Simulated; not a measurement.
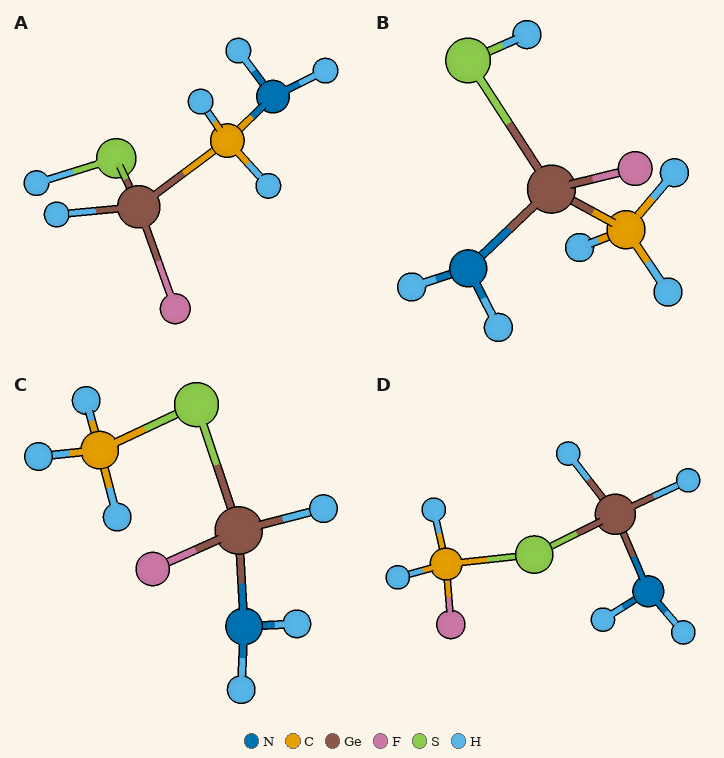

(Drawn from a calculation with the program.)

> Which panel belongs to which SMILES?
(1) N[CH2][Ge@H]([F])[SH]
(2) [CH3][Ge@@]([NH2])([F])[SH]
(3) C[S][Ge@H]([NH2])[F]
(4) [NH2][GeH2][S]CF

A is (1), B is (2), C is (3), D is (4).

Timing: 4 timed runs behind this (inputs of 11 atoms) needed 17 to 35 s of wall time each, on 2 threads of AMD EPYC 7R13, plus one NVIDIA H100 GPU for 3 of the runs. The hosts and some GPUs were shared, and the program was a development build.
